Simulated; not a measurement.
# Stack of 1T-PtSSe under 1T-SnS2, shifted by two thirds of the diagonal in a perpendicular field

What dipole does a perpendicular field induce in the stack of 1T-PtSSe under 1T-SnS2, shifted by two thirds of the diagonal, and does the gap follow? A positive field points along +c.

Calculated with an electronic-structure code; plane-wave DFT, PBE-D3(BJ), built-in PAW.

## 1. Set-up

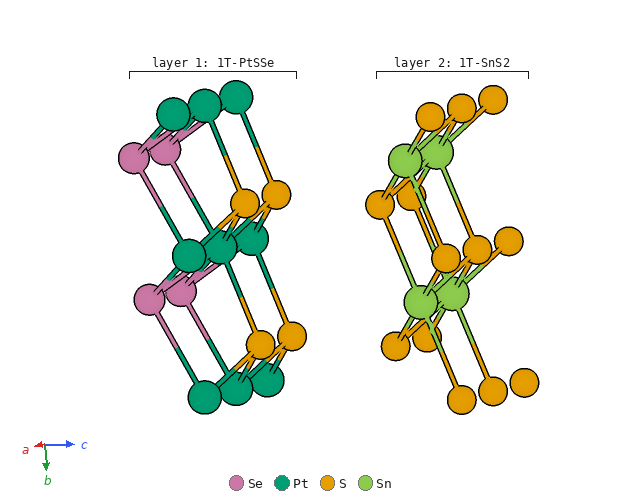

The cell as given, from the side, with the c axis across the page (selenium pink, platinum teal, sulfur orange, tin green). 2×2×1 cells are drawn. Bonds to atoms that aren't drawn are left out. Some periodic images of atoms are drawn too.

The cell holds 6 atoms: 1 Se, 1 Pt, 3 S and 1 Sn. Cell: a = 3.680 Å, b = 3.680 Å, c = 44.838 Å, α = 90.0°, β = 90.0°, γ = 120.0°. Regions: layer 1: 1T-PtSSe, 3 atoms (1 Se, 1 Pt and 1 S); layer 2: 1T-SnS2, 3 atoms (2 S and 1 Sn). Vacuum lies along c.

## 2. Relaxing the slab

The starting cell is a guess, so the in-plane lattice and the atoms are relaxed first, with the slab cut off from its images along the normal.

Contents of input.yaml:

```yaml
crystal:
  lattice:
    - [3.68, 0.0, 0.0]
    - [-1.84, 3.1869734859, 0.0]
    - [0.0, 0.0, 44.83757449]
  atoms:
    - { symbol: Se, position: [0.6666666667, 0.3333333333, 0.4226365992] }
    - { symbol: Pt, position: [0.0, 0.0, 0.4500239071] }
    - { symbol: S, position: [0.3333333333, 0.6666666667, 0.4699720689] }
    - { symbol: S, position: [0.3333333333, 0.6666666667, 0.5368802376] }
    - { symbol: Sn, position: [0.6666666667, 0.3333333333, 0.5571218192] }
    - { symbol: S, position: [0.0, 0.0, 0.5773634008] }
  periodic: [true, true, false]
kpoints:
  mp_grid: { grid: [12, 12, 1] }
hamiltonian:
  xc: pbe
  dispersion: d3bj
scf:
  occupations: { method: fermi_dirac, width: 0.05 }
  convergence: { dr2_threshold: 1.0e-09 }
relax:
  f_tol: 0.004
  max_steps: 90
  cell: {}
output:
  write_potential: true
  write_density: true
  volumetric_format: npy
```

On the command line:

```
$ dft run input.yaml --threads 2 --pin off --max-ram 3072MiB --backend cpu --events-out ev --progress --plain --runs-dir out
```

Numbers of over 12 decimals in the logs are rounded to 6 here.

What it wrote:

```text
Warning: relax.cell: scf.convergence.dr2_threshold = 1e-9 eV is looser than the 2.0914563925e-10 eV advised for a relaxation that steers and ends on the stress (1e-10 eV for each atom of the cell: 6, times the square of relax.cell.stress_2d_tol = 0.05 N/m over 16.9 Å (the atoms' height at the walk's start and 5 Å past either face), 2.952e-2 GPa, over a crystal's default 0.05). What an SCF threshold leaves in a stress goes as its square root, and in the free energy as the threshold itself, and one threshold admits the most on a small cell: [figures from the program's tests cut] Set scf.convergence.dr2_threshold to 2.0914563925e-10 eV or tighter. [rest of the remark cut]
Engine: dft, aarch64-unknown-linux-gnu
Pseudopotentials: kind: paw
Pseudopotential: Se, paw, valence charge 16, recommended cutoff 420 eV (normal), Se.paw
Pseudopotential: Pt, paw, valence charge 18, recommended cutoff 420 eV (normal), Pt.paw
Pseudopotential: S, paw, valence charge 6, recommended cutoff 420 eV (normal), S.paw
Pseudopotential: Sn, paw, valence charge 14, recommended cutoff 420 eV (normal), Sn.paw
Functional definition: PBE
  parameter kappa = 0.804
  parameter beta = 0.066725
  exchange = pbe_x(kappa = kappa, mu = beta*pi^2/3)
  correlation = pbe_c(beta = beta)
Crystal: 6 atoms, lattice volume = 525.858 Å³
Basis set: ecut = 420 eV, 10301 PW (Γ), exchange–correlation on 50×50×600 points (8 copies of the dense FFT grid, shifted against one another)
Bands: 40, of which v1, the nominal top of the filled ones, is band 33 counted from 1 (32 counted from 0)
Symmetry: 6 space group operations
Space group: P3m1 (ITA 156), of the structure as read, at distance tolerance 8.1e-5 Å
k-points: 19 of 144 (time reversal used)
Non-local potential: Se, projectors of the file, l = 0: 2, l = 1: 2, l = 2: 3, l = 3: 1
Non-local potential: Pt, projectors of the file, l = 0: 3, l = 1: 2, l = 2: 2, l = 3: 1
Non-local potential: S, projectors of the file, l = 0: 2, l = 1: 2, l = 2: 2
Non-local potential: Sn, projectors of the file, l = 0: 2, l = 1: 2, l = 2: 2, l = 3: 2
PAW form: soft (Blöchl's): semilocal exchange-correlation on the pseudo side does not see the compensation charge
PAW one-centre angular grid: Se, 590 points (default); XC on 64 Gauss nodes
PAW one-centre angular grid: Pt, 590 points (default); XC on 64 Gauss nodes
PAW one-centre angular grid: S, 110 points (default); XC on 64 Gauss nodes
PAW one-centre angular grid: Sn, 590 points (default); XC on 64 Gauss nodes
Initial density: superposition of atomic densities (neutral atoms: chi_scale 0, normalization atom), corrected by the library's trained network
Initial wavefunctions: pseudopotential atomic-orbital guess
Functional: x = pbe(κ = 0.804, μ = 0.219515), c = pbe(β = 0.066725)
SCF iter   1: F=—  HF=-26722.087053 eV  |F-HF|=—  |Δ(HF+E_count)|=         —  Δρ=2.58e-3  dr2=6.71e-2  ethr=1.77e-3  ⟨swp⟩=20.9  Hψ=6425  notcnv=0
preconditioner: auto → Resta (q_TF=auto, 1.931 Å⁻¹)  ε∞=1.7  [insulator: Δε(μ)=0.691 eV  Ē_g=13.299 eV  σ=0.050 eV  W_gap=1.00  n_scr=26 (ndim 8)  ℏωp=11.2 eV  f_vac=0.761  D(μ)=0.01/eV (n_scr^D=0)  ε∞_Penn≈1.7  vacuum switching on, ρ_ref=1.3e-2 e/Å³]
SCF iter   2: F=—  HF=-26722.084165 eV  |F-HF|=—  |Δ(HF+E_count)|=   2.89e-3  Δρ=1.81e-3  dr2=1.19e-1  ethr=1.02e-4  ⟨swp⟩=4.1  Hψ=1926  notcnv=0  defer=28
SCF iter   3: F=—  HF=-26722.077516 eV  |F-HF|=—  |Δ(HF+E_count)|=   6.65e-3  Δρ=1.18e-3  dr2=5.15e-2  ethr=1.02e-4  ⟨swp⟩=4.5  Hψ=1494  notcnv=0  defer=30
SCF iter   4: F=—  HF=-26722.073631 eV  |F-HF|=—  |Δ(HF+E_count)|=   3.89e-3  Δρ=6.13e-4  dr2=8.08e-3  ethr=7.80e-5  ⟨swp⟩=2.2  Hψ=1104  notcnv=0  defer=27
SCF iter   5: F=—  HF=-26722.073028 eV  |F-HF|=—  |Δ(HF+E_count)|=   6.03e-4  Δρ=2.19e-4  dr2=3.97e-4  ethr=1.22e-5  ⟨swp⟩=2.8  Hψ=1153  notcnv=0  defer=27
SCF iter   6: F=—  HF=-26722.073167 eV  |F-HF|=—  |Δ(HF+E_count)|=   1.40e-4  Δρ=8.27e-5  dr2=7.79e-5  ethr=6.01e-7  ⟨swp⟩=3.5  Hψ=1517  notcnv=0  defer=28
SCF iter   7: F=—  HF=-26722.073185 eV  |F-HF|=—  |Δ(HF+E_count)|=   1.79e-5  Δρ=3.52e-5  dr2=8.89e-6  ethr=1.18e-7  ⟨swp⟩=3.2  Hψ=1427  notcnv=0  defer=28
SCF iter   8: F=—  HF=-26722.073182 eV  |F-HF|=—  |Δ(HF+E_count)|=   3.32e-6  Δρ=1.27e-5  dr2=8.43e-7  ethr=1.35e-8  ⟨swp⟩=3.8  Hψ=1760  notcnv=0  defer=28
SCF iter   9: F=—  HF=-26722.073137 eV  |F-HF|=—  |Δ(HF+E_count)|=   4.51e-5  Δρ=4.37e-6  dr2=1.22e-7  ethr=1.28e-9  ⟨swp⟩=3.4  Hψ=1414  notcnv=0  defer=29
SCF iter  10: F=—  HF=-26722.073137 eV  |F-HF|=—  |Δ(HF+E_count)|=   6.81e-8  Δρ=1.28e-6  dr2=8.57e-9  ethr=1.85e-10  ⟨swp⟩=3.1  Hψ=1575  notcnv=0  defer=29
SCF iter  11: F=—  HF=-26722.073137 eV  |F-HF|=—  |Δ(HF+E_count)|=   1.23e-8  Δρ=4.81e-7  dr2=1.45e-9  ethr=1.30e-11  ⟨swp⟩=3.5  Hψ=1700  notcnv=0  defer=29
SCF iter  12: F=-26722.073137 eV  HF=-26722.073137 eV  |F-HF|=3.86e-10  |Δ(HF+E_count)|=   4.21e-9  Δρ=1.19e-7  dr2=8.92e-11  ethr=1.52e-12  ⟨swp⟩=12.2  Hψ=5837  notcnv=0
SCF 1 converged in 12 iterations: F = -26722.073137 eV  dr2 = 8.92e-11
  greatest PAW one-centre occupation: 1.000 electrons in one spin orbital (limit 2), on the Pt atom at site 1 (counted from 0), in its partial waves of l = 0
relax step   1: F+E_penalty+E_count = -26722.07313707 eV  Δ(F+E_penalty+E_count) = +0.000e0 eV  max|allowed force component| = 6.303e0 eV/Å  Δτ_max = 0.0000 Å  P = +33.017 N/m  Ω = 525.858 Å³  fix = [c, alpha, beta]  reactions: c +0.000 N/m  (12 SCF iters, accepted)
Crystal: 6 atoms, lattice volume = 537.782 Å³
Basis set: ecut = 420 eV, 10565 PW (Γ), exchange–correlation on 50×50×600 points (8 copies of the dense FFT grid, shifted against one another)
Initial density: handed on by an earlier stage of this run
Initial wavefunctions: those handed on with the density
iter 1 solved again at ethr=8.53e-4 eV; its pass at ethr=3.10e-3 eV (dr2=5.63e-1 eV) is discarded
SCF iter   1: F=—  HF=-26724.506796 eV  |F-HF|=—  |Δ(HF+E_count)|=         —  Δρ=5.86e-3  dr2=5.55e-1  ethr=8.53e-4  ⟨swp⟩=2.1  Hψ=5741  notcnv=0
preconditioner: auto → LDOS  [insulator: Δε(μ)=0.467 eV  Ē_g=12.865 eV  σ=0.050 eV  W_gap=0.98  n_scr=26 (ndim 8)  ℏωp=11.1 eV  f_vac=0.758  D(μ)=0.07/eV (n_scr^D=2)  ε∞_Penn≈1.7  β→1.0]
SCF iter   2: F=—  HF=-26724.582836 eV  |F-HF|=—  |Δ(HF+E_count)|=   7.60e-2  Δρ=5.54e-3  dr2=7.61e-1  ethr=8.42e-4  ⟨swp⟩=5.6  Hψ=2122  notcnv=0  defer=4
preconditioner: auto → Resta (q_TF=auto, 1.923 Å⁻¹)  ε∞=2.1  [insulator: Δε(μ)=0.391 eV  Ē_g=9.531 eV  σ=0.050 eV  W_gap=0.92  n_scr=26 (ndim 8)  ℏωp=9.9 eV  f_vac=0.758  D(μ)=0.04/eV (n_scr^D=0)  ε∞_Penn≈2.1  vacuum switching on, ρ_ref=6.6e-3 e/Å³  β→0.5]
[...]
relax step   6: F+E_penalty+E_count = -26726.34366021 eV  Δ(F+E_penalty+E_count) = -1.836e-1 eV  max|allowed force component| = 2.418e-1 eV/Å  Δτ_max = 0.1920 Å  P = -0.445 N/m  Ω = 521.773 Å³  energy of the carried Pulay correction = +4.433e-4 eV  fix = [c, alpha, beta]  reactions: c -0.000 N/m  (14 SCF iters, accepted)
relax step   7: F+E_penalty+E_count = -26726.42685252 eV  Δ(F+E_penalty+E_count) = -8.319e-2 eV  max|allowed force component| = 5.956e-2 eV/Å  Δτ_max = 0.2000 Å  P = -0.145 N/m  Ω = 516.466 Å³  energy of the carried Pulay correction = +1.024e-3 eV  fix = [c, alpha, beta]  reactions: c -0.000 N/m  (15 SCF iters, accepted)
relax step   8: F+E_penalty+E_count = -26726.43372256 eV  Δ(F+E_penalty+E_count) = -6.870e-3 eV  max|allowed force component| = 2.754e-2 eV/Å  Δτ_max = 0.0920 Å  P = -0.038 N/m  Ω = 515.183 Å³  energy of the carried Pulay correction = +1.166e-3 eV  fix = [c, alpha, beta]  reactions: c -0.000 N/m  (13 SCF iters, accepted)
relax step   9: F+E_penalty+E_count = -26726.43373747 eV  Δ(F+E_penalty+E_count) = -1.491e-5 eV  max|allowed force component| = 3.470e-2 eV/Å  Δτ_max = 0.0057 Å  P = +0.068 N/m  Ω = 514.828 Å³  energy of the carried Pulay correction = +1.205e-3 eV  fix = [c, alpha, beta]  (9 SCF iters, rejected (line search))
relax step  10: F+E_penalty+E_count = -26726.43378099 eV  Δ(F+E_penalty+E_count) = -5.843e-5 eV  max|allowed force component| = 3.095e-3 eV/Å  Δτ_max = 0.0029 Å  P = -0.012 N/m  Ω = 515.045 Å³  energy of the carried Pulay correction = +1.181e-3 eV  fix = [c, alpha, beta]  reactions: c -0.000 N/m  (9 SCF iters, accepted)
relax step  11: F+E_penalty+E_count = -26726.43318443 eV  Δ(F+E_penalty+E_count) = +5.966e-4 eV  max|allowed force component| = 2.996e-3 eV/Å  Δτ_max = 0.0000 Å  P = -0.051 N/m  Ω = 515.045 Å³  fix = [c, alpha, beta]  reactions: c -0.000 N/m  stress off target by 5.09e-2 N/m on what of the cell is left free  SCF on the basis re-selected at this cell (its energy is not comparable with the rows above)  (6 SCF iters)
relax step  12: F+E_penalty+E_count = -26726.43321110 eV  Δ(F+E_penalty+E_count) = -2.667e-5 eV  max|allowed force component| = 3.550e-3 eV/Å  Δτ_max = 0.0017 Å  P = +0.017 N/m  Ω = 514.708 Å³  energy of the carried Pulay correction = +1.932e-5 eV  fix = [c, alpha, beta]  reactions: c +0.000 N/m  (8 SCF iters, accepted)
iter 1 solved again at ethr=3.79e-7 eV; its pass at ethr=3.10e-3 eV (dr2=2.50e-4 eV) is discarded
SCF iter   1: F=—  HF=-26726.433255 eV  |F-HF|=—  |Δ(HF+E_count)|=         —  Δρ=1.34e-6  dr2=4.03e-9  ethr=3.79e-7  ⟨swp⟩=5.6  Hψ=8680  notcnv=0
eigensolver tolerance schedule: the retry pair's looser diagonalisation over-reported the residual by 62057.02 of it (diagonalisation noise at an unbounded share of the residual, at the tolerance the schedule requests for it); recorded, not acted on — ethr = c·dr2/N_el stays at c = 1.0e-1
preconditioner: auto → Resta (q_TF=auto, 1.937 Å⁻¹)  ε∞=1.8  [insulator: Δε(μ)=1.003 eV  Ē_g=12.431 eV  σ=0.050 eV  W_gap=1.00  n_scr=26 (ndim 8)  ℏωp=11.3 eV  f_vac=0.720  D(μ)=0.00/eV (n_scr^D=0)  ε∞_Penn≈1.8  vacuum switching on, ρ_ref=1.1e-2 e/Å³]
SCF iter   2: F=—  HF=-26726.433186 eV  |F-HF|=—  |Δ(HF+E_count)|=   6.91e-5  Δρ=9.27e-7  dr2=5.22e-9  ethr=6.10e-12  ⟨swp⟩=7.0  Hψ=3593  notcnv=0
SCF iter   3: F=—  HF=-26726.433186 eV  |F-HF|=—  |Δ(HF+E_count)|=  2.26e-10  Δρ=6.32e-7  dr2=2.41e-9  ethr=6.10e-12  ⟨swp⟩=2.3  Hψ=975  notcnv=0
SCF iter   4: F=-26726.433186 eV  HF=-26726.433186 eV  |F-HF|=4.00e-10  |Δ(HF+E_count)|=    0.00e0  Δρ=5.16e-7  dr2=8.91e-10  ethr=1.52e-12  ⟨swp⟩=15.4  Hψ=6603  notcnv=0
SCF 13 converged in 4 iterations: F = -26726.433186 eV  dr2 = 8.91e-10
relax step  13: F+E_penalty+E_count = -26726.43318604 eV  Δ(F+E_penalty+E_count) = +2.506e-5 eV  max|allowed force component| = 3.557e-3 eV/Å  Δτ_max = 0.0000 Å  P = +0.017 N/m  Ω = 514.708 Å³  fix = [c, alpha, beta]  reactions: c +0.000 N/m  stress off target by 1.69e-2 N/m on what of the cell is left free  SCF on the basis re-selected at this cell (its energy is not comparable with the rows above)  (4 SCF iters)
basis re-selected at this cell: Δ(F+E_penalty+E_count) = +2.506e-5 eV, ΔP = +0.000 N/m vs the last step (what re-selecting the basis moved, of the pressure what is left beyond the Pulay correction that the steps carried, after the strain that the cell walked since its last selection, with what the two solves' SCF thresholds leave and, on support functions, any second-order correction that the steps lacked; it is no m [...]
WARN: The output density's exchange-correlation potential varies sharply where the density is thin. Do not read a vacuum level from v_tot or v_xc, or from such a field of the output density. On a cell that repeats whose density bears no net charge and no dipole along the vacuum's axis use v_es (v_loc + v_h of the components); under efield.dipole_correction with no amplitude use v_es + v_field, which holds any externa [...]
SCF converged after 4 iterations
Free energy (F): -26726.433186 eV
Harris-Foulkes:  -26726.433186 eV  (|F-HF|=4.00e-10)
Internal energy: -26726.433179 eV  (E = F + TS)
E sigma→0 (E₀):  -26726.433183 eV
Entropy (-TS):   -0.000007 eV (-0.001 meV/atom)
Fermi energy:    -5.297638 eV
--- Per-component energies (eV) ---
  E_band       = -1779.264002
  E_kinetic    = 1261.773743
  E_local      = -260821.079278  (includes V_loc(G=0)·N_el)
  E_nonlocal   = -340.883209
  E_hartree    = 129663.785236
  E_xc         = -1037.286962
  E_vxc        = -756.475589  (∫ρ·V_xc dr)
  E_paw        = -17308.991648  (= ΣΔE_a)
  E_vpaw       = -450.170192  (= ΣTr[D̂ρ^β])
  E_aug_tail   = -0.000399  (compensation charges beyond the density's cutoff)
  E_ewald      = 121858.003742
  E_disp       = -1.754403  (pairwise vdW)
  E_smearing   = -0.000007  (= −TS)
  E_closure    = 0.000000  (closes the sum)
  Σ components = -26726.433186   (vs F -26726.433186, Δ=0.00e0)
--- Forces (eV/Å), atoms counted from 1 ---
  atom   1  Se     0.00000000    -0.00000000    -0.00355740
  atom   2  Pt     0.00000000     0.00000000     0.00347775
  atom   3  S     -0.00000000     0.00000000    -0.00029979
  atom   4  S      0.00000000     0.00000000     0.00261219
  atom   5  Sn    -0.00000000     0.00000000     0.00019468
  atom   6  S      0.00000000    -0.00000000    -0.00242960
  max |Σ_I F_I| component: 2.18e-6 eV/Å
--- 2D stress c σ (N/m, compression-positive) ---
        0.016915      -0.000000      -0.000000
       -0.000000       0.016915      -0.000000
       -0.000000      -0.000000       0.000000
  P = ½ c Tr σ = 0.0169 N/m
--- Band table (eV; the first three rows and the last of 19) ---
  k-point 0: bands = [... 29 lower, -6.4716, -6.3683, -6.1003, -6.1003, -3.8322, -2.8812, -2.8812, -2.4867, ... 3 higher]
  k-point 1: bands = [... 29 lower, -6.4339, -6.4091, -6.0794, -5.9439, -3.5491, -3.3468, -2.9978, -2.0800, ... 3 higher]
  k-point 2: bands = [... 29 lower, -6.4013, -6.3592, -6.1095, -5.8535, -4.1381, -3.3741, -3.2127, -1.6269, ... 3 higher]
  k-point 18: bands = [... 29 lower, -7.2154, -7.1104, -6.9669, -6.5896, -4.2619, -3.9039, -3.6556, -0.4311, ... 3 higher]
  the weakly bound empty levels are not read free of the cell's end (no_gap_told)
--- Relaxed structure (11 steps of the walk, 10 accepted, 2 SCFs on fresh bases) ---
  F+E_penalty+E_count = -26726.43318604 eV   max|allowed force component| = 3.557e-3 eV/Å   (the final SCF, on the basis selected at the relaxed cell)
  cell:  # Å, volume = 514.7079 Å³
    - [3.640777, 0.0, 0]
    - [-1.820388, 3.153005, 0]
    - [0, 0, 44.83757449]
  atoms:
    - { symbol: Se, position: [0.666667, 0.333333, 0.403462] }
    - { symbol: Pt, position: [0, 0, 0.433387] }
    - { symbol: S, position: [0.333333, 0.666667, 0.460259] }
    - { symbol: S, position: [0.333333, 0.666667, 0.539008] }
    - { symbol: Sn, position: [0.666667, 0.333333, 0.572298] }
    - { symbol: S, position: [0, 0, 0.605584] }
```

The job ended after 9.2 min (2 threads of Arm Neoverse N1, shared host; peak memory 0.93 GiB).

The steps of the relaxation:

```csv
step,energy less that of the first step (eV),largest force component (eV/Å),volume (Å³)
1,0.0000,6.3032,525.86
2,-2.3634,3.7139,537.78
3,-3.2792,2.0795,540.96
4,-3.7652,1.0453,541.59
5,-4.0869,0.5191,531.16
6,-4.2705,0.2418,521.77
7,-4.3537,0.0596,516.47
8,-4.3606,0.0275,515.18
9,-4.3606,0.0347,514.83
10,-4.3606,0.0031,515.05
11*,-4.3600,0.0030,515.05
12,-4.3601,0.0036,514.71
13*,-4.3600,0.0036,514.71
```

Relaxation steps marked * repeat the geometry before them on a plane-wave basis chosen anew for their cell, so energy and pressure can jump there. Relaxation step 9 was tried and not accepted.

Forces are held to the 6 operations that the run works with; a distortion that breaks them can't arise in this run.

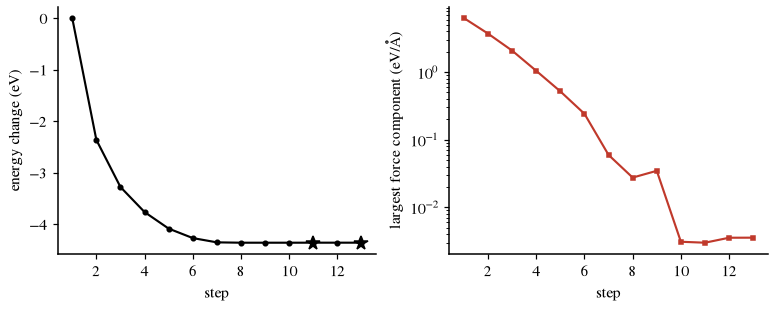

Energy and largest force along the relaxation. Stars mark steps on a basis chosen anew.

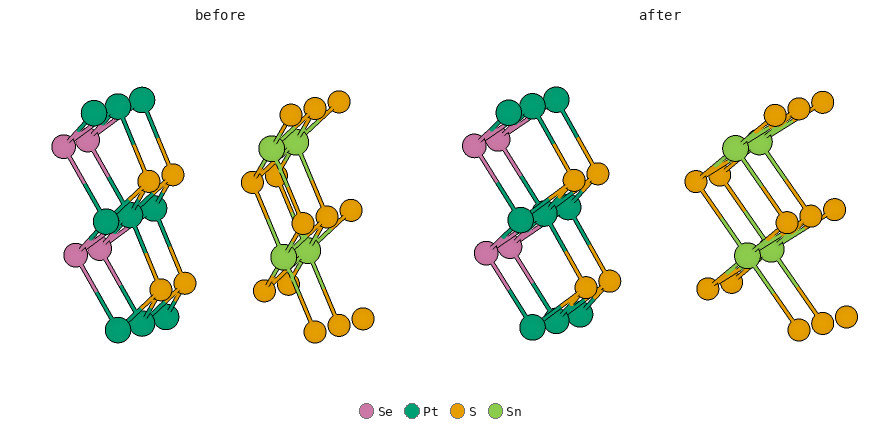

The structure before and after the relaxation, drawn at the same scale. Bonds to atoms that aren't drawn are left out.

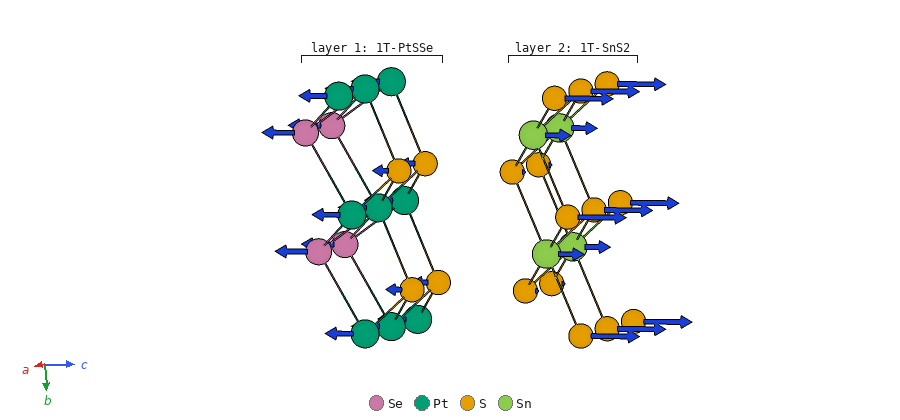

Displacements in the relaxation, scaled, measured against the changing cell; the longest in the cell stands for 1.27 Å. Bonds to atoms that aren't drawn are left out. 2×2×1 cells are drawn. Some periodic images of atoms are drawn too.

```csv
cell as run,before,after,change
a (Å),3.680,3.641,-1.1 %
b (Å),3.680,3.641,-1.1 %
```

The atoms that moved most (Å, along periodic axes as changes of fractional coordinates times the final cell, across vacuum about the mean position):

```csv
atom,dx,dy,dz,length
S6,0.000,0.000,1.265,1.265
Se1,0.000,0.000,-0.860,0.860
Pt2,0.000,0.000,-0.746,0.746
Sn5,0.000,0.000,0.680,0.680
S3,0.000,0.000,-0.436,0.436
S4,0.000,0.000,0.095,0.095
```

Final coordinates:

```cif
data_structure
_symmetry_space_group_name_H-M 'P 1'
_symmetry_Int_Tables_number 1
_cell_length_a 3.6408
_cell_length_b 3.6408
_cell_length_c 44.8376
_cell_angle_alpha 90.000
_cell_angle_beta 90.000
_cell_angle_gamma 120.000
_cell_volume 514.71
loop_
_atom_site_label
_atom_site_type_symbol
_atom_site_fract_x
_atom_site_fract_y
_atom_site_fract_z
_atom_site_occupancy
Se1 Se 0.66667 0.33333 0.40346 1
Pt2 Pt 0.00000 0.00000 0.43339 1
S3 S 0.33333 0.66667 0.46026 1
S4 S 0.33333 0.66667 0.53901 1
Sn5 Sn 0.66667 0.33333 0.57230 1
S6 S 0.00000 0.00000 0.60558 1
```

The lattice constant a goes from 3.680 to 3.641 Å.

(Continued in part 2 of 2.)

[Logs are printed without paths, hosts, clocks, repeated set-up lines and the standing remarks that a program may print on its own settings, such as how far it seeks lower states.]

[Hosts, paths, dates, database ids (printed as entryN), source tags and the programs' standing remarks are cut or masked in the printed files.]

[Maps of the electrostatic potential energy from the program leave out the sawtooth potential of an applied field or a dipole correction, so their vacuum need not be flat; planar profiles and work functions include it.]
